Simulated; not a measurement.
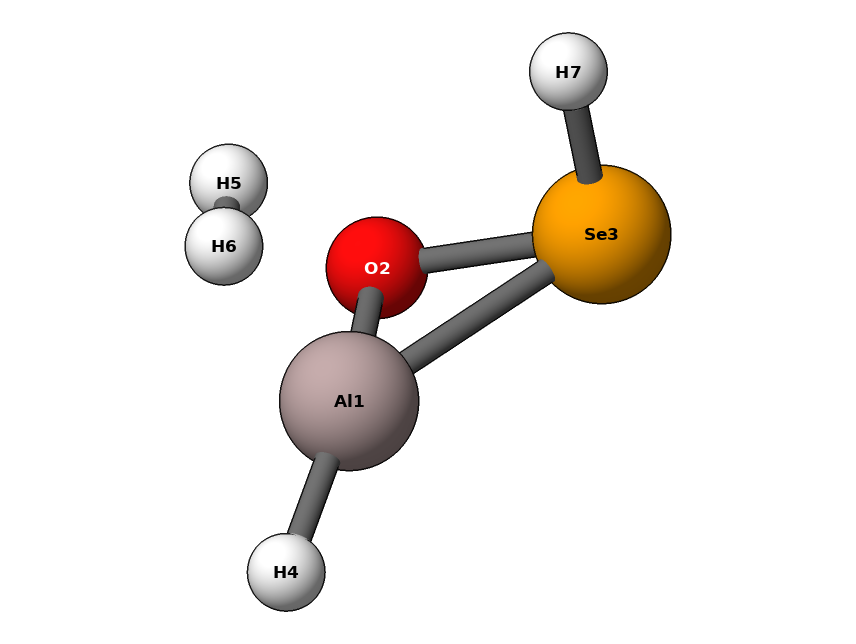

The questions are on Mulliken charges. The species has charge +1 and is a spin singlet. The computed structure is the end point of a PBE0-D4/def2-TZVP optimisation. No frequency run is at hand to confirm it as a minimum. Properties computed with RKS PBE0-D4/def2-TZVP.

Which atom carries the highest charge (most positive or least negative)?

Al1 (0.48 e).

And the lowest?

O2 (−0.29 e).

List the Mulliken charges.

```
atom  value (e)
 Al1       0.48
  O2      −0.29
 Se3       0.31
  H4       0.07
  H5       0.13
  H6       0.13
  H7       0.18
```

Mulliken values depend strongly on the basis set and can even reverse the polarity of a bond.

The PBE0-D4/def2-TZVP run behind this (7 atoms in its input) took 21 s of wall time on 2 threads of Arm Neoverse V2. The host was shared, and the program was a development build.
